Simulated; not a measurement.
# interstitial O in Nb: molecular dynamics, part 2 of 3

Purpose: to see whether the interstitial stays in its void or moves on. The start is relaxed first. Runs: 260 steps of 1 fs under a Nosé-Hoover thermostat at 600 K; 300 steps of 1.5 fs under a Langevin thermostat at 840 K. The host cell (bcc) has 16 atoms; the extra atom is the last.

DFT r2SCAN, plane waves, PAW, scalar-relativistic, no spin polarisation. Earlier steps stand in the parts before.

## 6. Frames and traces

The trajectory, every 19 steps (energies from step 0); msd is the mean square displacement from the start, the centre of mass held:

```tsv
time (fs)	T (K)	potential energy change (meV/atom)	conserved energy change (meV/atom)	msd O (Å²)	msd Nb (Å²)
0.0	600	0.0	0.00	0.000	0.000
19.0	361	29.2	0.01	0.006	0.005
38.0	75	64.0	0.02	0.012	0.012
57.0	196	49.7	0.01	0.018	0.011
76.0	396	26.7	0.01	0.028	0.007
95.0	382	30.4	0.01	0.037	0.005
114.0	320	40.0	0.02	0.025	0.006
133.0	286	46.3	0.02	0.046	0.007
152.0	405	34.4	0.01	0.032	0.006
171.0	440	34.0	0.01	0.008	0.008
190.0	268	58.2	0.02	0.079	0.011
209.0	306	56.3	0.02	0.067	0.011
228.0	445	43.8	0.02	0.029	0.008
247.0	528	39.6	0.01	0.060	0.006
260.0	503	47.1	0.02	0.089	0.007
```

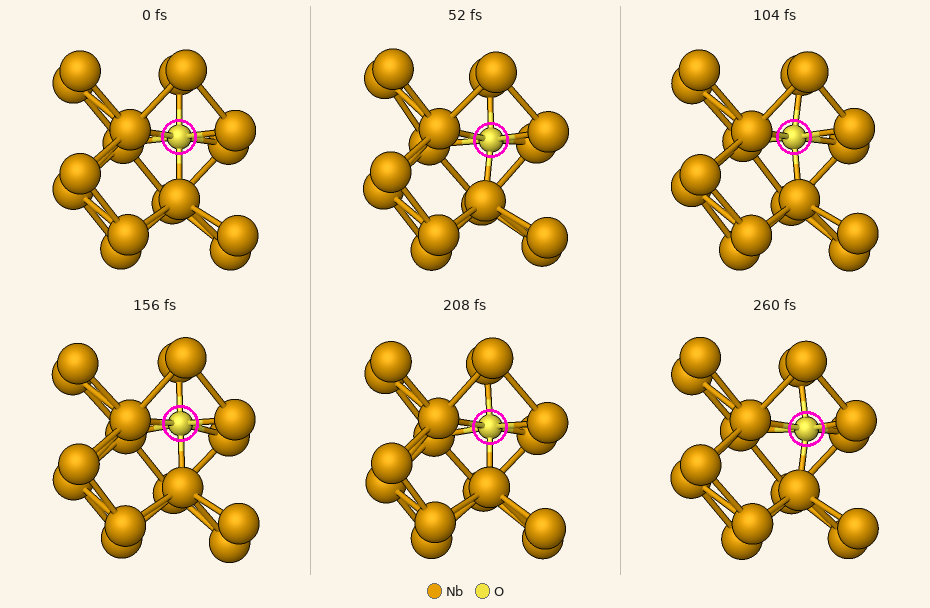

The system at six times, viewed from a free direction. Each atom of the cell is drawn once, at one copy chosen for all pictures, so bonds across the cell's faces may be missing. Atoms are followed across the cell's faces. Sticks are the contacts of the first frame, kept unless stretched by 40 %.

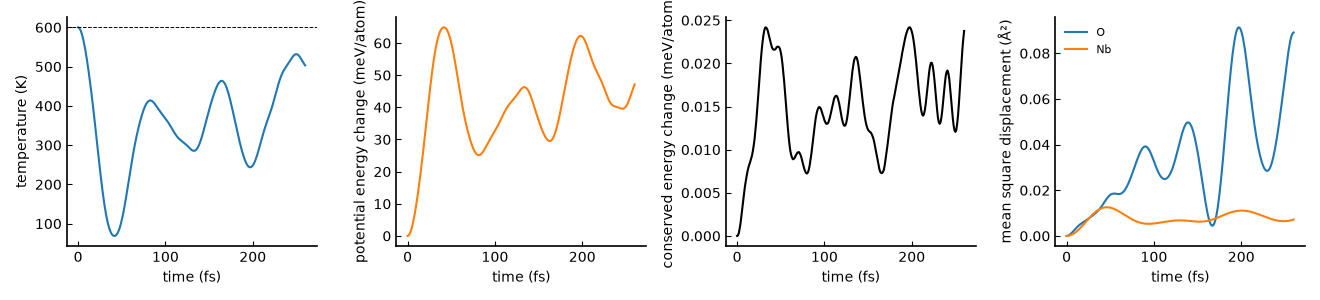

Traces against time; each panel has its own scale. The dashed line is the set temperature.

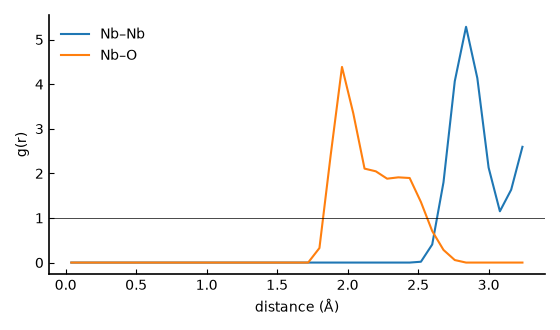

Pair distribution functions over the second half of the run, in bins of 0.08 Å, lightly smoothed, out to 3.3 Å.

First peaks of g(r) (not always the tallest), and, where a minimum follows, the mean number of second-named atoms round a first-named one up to the next minimum:

```tsv
pair	peak (Å)	height	minimum (Å)	neighbours
Nb–Nb	2.84	5.3	-	-
Nb–O	1.96	4.4	2.84	0.4
```

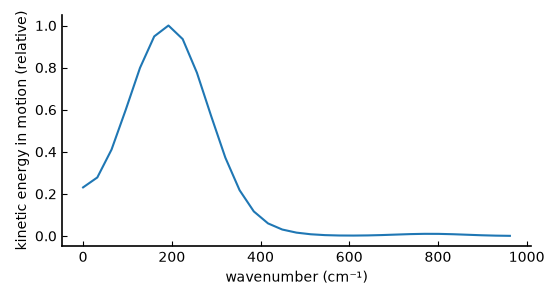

Power spectrum of the mass-weighted velocities; a run of 260 fs resolves no finer than about 260 cm⁻¹.

Maxima of the velocity power spectrum (cm⁻¹, relative height; resolution about 260 cm⁻¹): 190 (100).

## 7. Frames from the trajectory

Positions (Å) and forces (eV/Å):

```xyz
17
Lattice="6.600 0.000 0.000 0.000 6.600 0.000 0.000 0.000 6.600" Properties=species:S:1:pos:R:3:forces:R:3 pbc="T T T" time_fs=43.0 T=70 dE=1.1008
Nb   -0.077    0.068    0.041    0.732   -0.404   -0.255
Nb    3.192   -0.029   -0.059    1.088    0.794    0.954
Nb    0.072    3.197   -0.067   -1.172    1.726    1.073
Nb    0.105    0.113    3.424   -0.587   -0.068   -1.291
Nb    1.737    1.702    1.663   -0.913   -0.918   -0.379
Nb    3.286    3.383    0.040    0.547   -0.364   -0.714
Nb    3.265    0.061    3.268   -0.572    1.069    0.196
Nb    4.943    1.738    1.613    0.281   -0.559    0.071
Nb    0.048    3.298    3.236   -0.164    0.137    0.991
Nb    1.692    4.856    1.792   -0.600    1.346   -1.389
Nb    1.664    1.744    5.057    0.051   -0.950   -0.881
Nb    3.240    3.289    3.291    0.965    0.393    0.203
Nb    4.957    5.050    1.878    0.308   -0.709    0.595
Nb    4.944    1.747    4.910   -0.230   -0.285    0.052
Nb    1.665    4.963    4.934   -0.426   -0.011    0.488
Nb    4.829    5.123    4.619    1.061   -1.270   -0.101
O     5.035    5.051   -0.061   -0.369    0.073    0.389
17
Lattice="6.600 0.000 0.000 0.000 6.600 0.000 0.000 0.000 6.600" Properties=species:S:1:pos:R:3:forces:R:3 pbc="T T T" time_fs=87.0 T=407 dE=0.4494
Nb   -0.030    0.028    0.035   -0.118   -0.312   -0.370
Nb    3.254    0.031    0.028    0.223   -0.158   -0.356
Nb   -0.012    3.307    0.027    0.342   -0.037   -0.326
Nb    0.055    0.111    3.334   -0.130   -0.061   -0.124
Nb    1.672    1.597    1.651   -0.277    1.324   -0.347
Nb    3.340    3.350   -0.028   -0.263    0.133    0.341
Nb    3.213    0.166    3.270    0.580   -0.951    0.241
Nb    4.984    1.698    1.588   -0.178    0.323    0.671
Nb    0.038    3.318    3.327    0.562   -0.414   -0.159
Nb    1.639    4.931    1.699    0.036    0.140    0.073
Nb    1.670    1.662    4.984   -0.533    0.562    0.303
Nb    3.353    3.341    3.302   -1.367   -0.501   -0.432
Nb    5.003    5.005    1.915   -0.422    0.209   -0.395
Nb    4.914    1.750    4.893    0.454   -0.275    0.210
Nb    1.615    4.935    5.001    0.132    0.443   -0.388
Nb    4.890    5.059    4.613    0.503    0.169    0.410
O     4.811    5.124   -0.052    0.454   -0.595    0.647
17
Lattice="6.600 0.000 0.000 0.000 6.600 0.000 0.000 0.000 6.600" Properties=species:S:1:pos:R:3:forces:R:3 pbc="T T T" time_fs=130.0 T=288 dE=0.7763
Nb    0.012   -0.043   -0.030   -0.471    1.070    0.265
Nb    3.373    0.072    0.062   -0.720   -0.466   -0.976
Nb   -0.067    3.431    0.079    0.964   -1.622   -0.814
Nb   -0.008    0.097    3.212    0.906    0.105    1.050
Nb    1.564    1.680    1.575    1.078    0.143    0.224
Nb    3.350    3.325   -0.051   -0.513    0.265    0.562
Nb    3.238    0.138    3.310   -0.002   -0.478   -0.135
Nb    4.990    1.695    1.670   -0.682    0.099    0.058
Nb    0.096    3.280    3.402   -0.738    0.223   -0.969
Nb    1.593    5.053    1.604    0.882   -0.632    0.939
Nb    1.610    1.646    4.947    0.616    0.200    0.543
Nb    3.271    3.321    3.263   -0.423   -0.228    0.452
Nb    4.982    4.981    1.977   -0.562    0.185   -0.149
Nb    4.949    1.699    4.913   -0.003   -0.279    0.154
Nb    1.597    4.984    5.001    0.959    0.298   -0.814
Nb    5.032    4.989    4.693   -1.024    0.233   -1.077
O     4.913    4.793    0.013   -0.267    0.883    0.687
17
Lattice="6.600 0.000 0.000 0.000 6.600 0.000 0.000 0.000 6.600" Properties=species:S:1:pos:R:3:forces:R:3 pbc="T T T" time_fs=173.0 T=425 dE=0.6157
Nb   -0.018    0.035   -0.054    0.023    0.067    0.606
Nb    3.389    0.030   -0.055   -0.356    0.158    0.672
Nb    0.008    3.336   -0.007   -0.430    0.531    0.096
Nb    0.067    0.093    3.256   -0.194   -0.052    0.295
Nb    1.617    1.804    1.536   -0.007   -1.098    0.750
Nb    3.281    3.357    0.017    0.389    0.197   -0.274
Nb    3.267    0.031    3.333   -0.300    1.085   -0.287
Nb    4.890    1.714    1.761    0.320   -0.222   -0.951
Nb    0.051    3.272    3.316   -0.161    0.139   -0.178
Nb    1.675    5.074    1.648   -0.377   -0.371   -0.446
Nb    1.637    1.681    5.001    0.275    0.117   -0.337
Nb    3.107    3.260    3.288    1.520    0.325    0.528
Nb    4.883    4.977    2.042    0.625   -0.340   -1.597
Nb    4.991    1.611    4.970   -0.366    0.835   -0.010
Nb    1.715    5.075    4.878   -0.745   -0.866    0.604
Nb    5.020    4.943    4.693   -0.378   -0.232   -0.093
O     4.932    5.095    0.045    0.162   -0.273    0.622
17
Lattice="6.600 0.000 0.000 0.000 6.600 0.000 0.000 0.000 6.600" Properties=species:S:1:pos:R:3:forces:R:3 pbc="T T T" time_fs=217.0 T=364 dE=0.8650
Nb   -0.044    0.135    0.024    0.558   -1.022   -0.244
Nb    3.316    0.030   -0.070    0.234    0.151    1.139
Nb    0.049    3.282   -0.077   -0.451    0.940    0.946
Nb    0.114    0.083    3.355   -1.134   -0.167   -0.766
Nb    1.681    1.755    1.624   -0.702   -0.258   -0.072
Nb    3.271    3.413    0.046    0.278   -0.795   -0.536
Nb    3.262    0.084    3.307    0.262   -0.100    0.096
Nb    4.836    1.699    1.708    0.977   -0.131   -0.130
Nb   -0.028    3.287    3.186    1.129   -0.276    0.902
Nb    1.704    5.025    1.643   -0.802    0.136   -0.192
Nb    1.708    1.734    5.004   -0.777   -0.220   -0.276
Nb    3.192    3.249    3.391    0.604    0.493   -0.987
Nb    4.872    4.934    1.928    0.453    0.616    0.299
Nb    4.969    1.659    5.014   -0.142    0.437   -0.610
Nb    1.726    5.033    4.849   -0.918   -0.300    0.877
Nb    4.932    4.880    4.701    0.565    0.779   -1.261
O     5.041    5.182   -0.009   -0.133   -0.282    0.815
17
Lattice="6.600 0.000 0.000 0.000 6.600 0.000 0.000 0.000 6.600" Properties=species:S:1:pos:R:3:forces:R:3 pbc="T T T" time_fs=260.0 T=503 dE=0.8014
Nb    0.011    0.054    0.065   -0.450   -0.478   -0.832
Nb    3.233    0.097    0.090   -0.114   -0.043   -0.988
Nb    0.010    3.378    0.000    0.543   -1.012   -0.197
Nb   -0.015    0.048    3.337    0.756    0.507   -0.107
Nb    1.648    1.637    1.710    0.468    0.434   -0.852
Nb    3.319    3.353   -0.012    0.002    0.297    0.244
Nb    3.279    0.147    3.300   -0.504   -0.634    0.497
Nb    4.945    1.664    1.620    0.055    0.199    0.705
Nb    0.061    3.268    3.211   -0.179    0.317    0.804
Nb    1.606    4.986    1.614    0.753   -0.065    0.917
Nb    1.668    1.739    4.962    0.004   -0.681    0.522
Nb    3.382    3.310    3.336   -1.787   -0.424   -0.846
Nb    4.951    4.985    1.883   -0.085    0.344   -0.404
Nb    4.924    1.780    4.954    0.459   -1.236   -0.260
Nb    1.581    4.936    4.965    0.973    0.817   -0.598
Nb    4.937    4.964    4.612    0.170    0.792    0.217
O     5.160    4.804   -0.085   -1.065    0.865    1.179
```

On run 1: Against a set 600 K the second half averages 390 K with a spread of 91 K (in equilibrium 17 atoms would scatter by about 122 K, over a far longer run); 45 meV/atom has gone into potential energy, and a thermostat that acts over some 200 fs has not made it up in 260 fs. The conserved energy strays from its start by at most 0.02 meV/atom, under 0.1 % of the mean kinetic energy, which is good for a step of 1 fs. The farthest move is 0.30 Å, against a mean nearest distance of 2.8 Å at the start: no atom has changed site so far. The interstitial O17 strays up to 0.31 Å from where this run began and ends 0.30 Å from it (the host's drift taken out), so it has kept its site.

## 8. Run 2

300 steps of 1.5 fs under a Langevin thermostat at 840 K, starting from the last frame of an earlier run, with new velocities.

Contents of input.yaml:

```yaml
accuracy: low
crystal:
  lattice:
    - [6.6, 0.0, 0.0]
    - [0.0, 6.6, 0.0]
    - [0.0, 0.0, 6.6]
  atoms:
    - { symbol: Nb, position: [0.00170112, 0.00826285, 0.0097707] }
    - { symbol: Nb, position: [0.48984761, 0.01470111, 0.01357066] }
    - { symbol: Nb, position: [0.00145023, 0.51179632, -6.662e-05] }
    - { symbol: Nb, position: [-0.00223427, 0.00721711, 0.50566614] }
    - { symbol: Nb, position: [0.24971331, 0.24810288, 0.25908146] }
    - { symbol: Nb, position: [0.50284907, 0.50802516, -0.00175916] }
    - { symbol: Nb, position: [0.4967742, 0.02227381, 0.49998737] }
    - { symbol: Nb, position: [0.74929956, 0.25205386, 0.24544768] }
    - { symbol: Nb, position: [0.00920529, 0.49512432, 0.4865297] }
    - { symbol: Nb, position: [0.24341398, 0.75550087, 0.24453558] }
    - { symbol: Nb, position: [0.25268978, 0.26349371, 0.75177461] }
    - { symbol: Nb, position: [0.51236439, 0.50145232, 0.50538976] }
    - { symbol: Nb, position: [0.75016461, 0.75529368, 0.28533697] }
    - { symbol: Nb, position: [0.74601159, 0.26966247, 0.75054549] }
    - { symbol: Nb, position: [0.23952774, 0.74789665, 0.7522698] }
    - { symbol: Nb, position: [0.74804256, 0.75215358, 0.69874517] }
    - { symbol: O, position: [0.78188242, 0.72785151, -0.01289003] }
basis:
  ecutwfc: 500.0
kpoints:
  mp_grid: { grid: [2, 2, 2] }
hamiltonian:
  xc: r2scan
scf:
  occupations: { method: fermi_dirac, width: 0.05 }
  lower_state_search: "off"
md:
  timestep: 1.5
  n_steps: 300
  ensemble: nvt_langevin
  temperature: 840.0
  initial_velocities: maxwell_boltzmann
  seed: 942539
  friction: 0.05
```

Started as:

```
dft run input.yaml --threads 4 --pin off --max-ram 10240MiB --backend cpu --events-out ev --progress --plain --runs-dir out
```

The program printed, cut to the lines that bear on the results:

```text
Warning: md: disabling space-group detection — thermal motion breaks the input geometry's symmetry, so no spatial operation reduces the k-mesh or symmetrises the density; time reversal is kept, so that k and −k are solved as one point where they differ and the mesh holds both, and exact [...]
settings of this run that can trade accuracy for cost: accuracy: low. Do not mix this run's numbers with those of runs without the same settings; the input reference describes each key
Warning: RAYON_NUM_THREADS=4 ignored (pool sized by the plan → 4); use --threads N
[...]
Pseudopotentials: kind: paw
[...]
md step     9: t =    13.50 fs  T =  1066.7 K  F+E_penalty+E_count = -73587.77517514 eV  E_kin = 2.343941 eV  (7 SCF iters)
[...]
md step    18: t =    27.00 fs  T =   815.3 K  F+E_penalty+E_count = -73587.32910697 eV  E_kin = 1.791598 eV  (7 SCF iters)
[...]
md step    27: t =    40.50 fs  T =   824.8 K  F+E_penalty+E_count = -73586.99312423 eV  E_kin = 1.812346 eV  (7 SCF iters)
[...]
md step    36: t =    54.00 fs  T =   705.7 K  F+E_penalty+E_count = -73586.88418975 eV  E_kin = 1.550744 eV  (7 SCF iters)
md step    37: t =    55.50 fs  T =   783.7 K  F+E_penalty+E_count = -73586.87947239 eV  E_kin = 1.722133 eV  (7 SCF iters)
```

## 9. More of the same log: dynamics from the last frame of the run before

The log, continued, cut to the lines that bear on the results:

```text
md step    38: t =    57.00 fs  T =   808.3 K  F+E_penalty+E_count = -73586.88276749 eV  E_kin = 1.776187 eV  (7 SCF iters)
[...]
md step    61: t =    91.50 fs  T =   788.3 K  F+E_penalty+E_count = -73586.70932361 eV  E_kin = 1.732199 eV  (7 SCF iters)
[...]
md step    84: t =   126.00 fs  T =   795.0 K  F+E_penalty+E_count = -73586.56426014 eV  E_kin = 1.746882 eV  (7 SCF iters)
[...]
  atom   6  Nb    -0.66046678    -0.88984746     0.78024985
  atom   7  Nb    -0.22531125     0.04943097    -0.94252718
  atom   8  Nb     0.35074118     0.34416892     0.32075342
[...]
--- MD trajectory: 300 steps, t = 0.0 → 450.0 fs ---
  final state: T = 822.5 K   F+E_penalty+E_count = -73587.01815425 eV   E_kin = 1.807301 eV
settings of this run that can trade accuracy for cost: accuracy: low. Do not mix this run's numbers with those of runs without the same settings; the input reference describes each key
```

Wall time 28 min (4 threads of Intel Xeon Platinum 8488C (Sapphire Rapids), shared host); peak memory 1.9 GiB.

## 10. Frames and traces

The trajectory, every 22 steps (energies from step 0); msd is the mean square displacement from the start, the centre of mass held:

```tsv
time (fs)	T (K)	potential energy change (meV/atom)	msd O (Å²)	msd Nb (Å²)
0.0	791	0.0	0.000	0.000
33.0	659	38.5	0.215	0.014
66.0	695	56.7	0.181	0.024
99.0	852	60.6	0.152	0.029
132.0	699	70.6	0.171	0.029
165.0	1091	30.9	0.281	0.022
198.0	832	103.8	0.492	0.032
231.0	516	83.2	0.369	0.030
264.0	840	64.0	0.450	0.023
297.0	757	52.7	0.426	0.026
330.0	896	39.7	0.231	0.021
363.0	823	49.0	0.080	0.029
396.0	1015	60.8	0.013	0.031
429.0	763	47.6	0.035	0.024
450.0	822	47.6	0.030	0.026
```

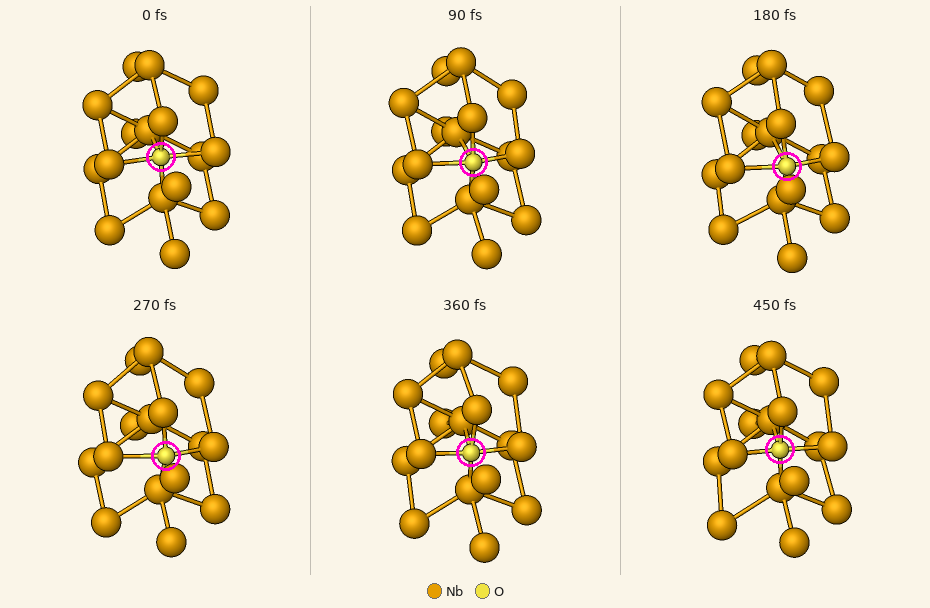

The system at six times, viewed from a free direction. Each atom of the cell is drawn once, at one copy chosen for all pictures, so bonds across the cell's faces may be missing. Atoms are followed across the cell's faces. Sticks are the contacts of the first frame, kept unless stretched by 40 %.

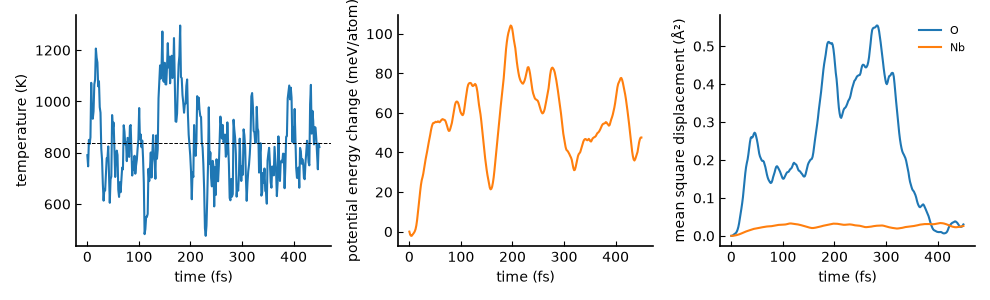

Traces against time; each panel has its own scale. The dashed line is the set temperature.

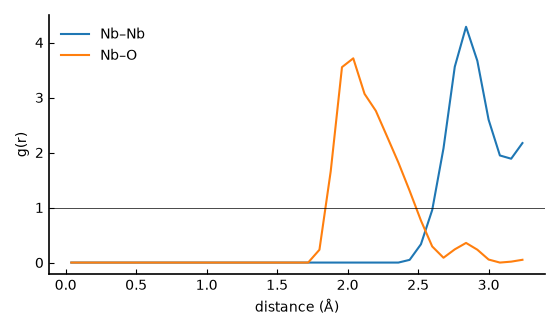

Pair distribution functions over the second half of the run, in bins of 0.08 Å, lightly smoothed, out to 3.3 Å.

First peaks of g(r) (not always the tallest), and, where a minimum follows, the mean number of second-named atoms round a first-named one up to the next minimum:

```tsv
pair	peak (Å)	height	minimum (Å)	neighbours
Nb–Nb	2.84	4.3	-	-
Nb–O	2.04	3.7	2.68	0.3
```

(Part 2 of 3 ends here.)
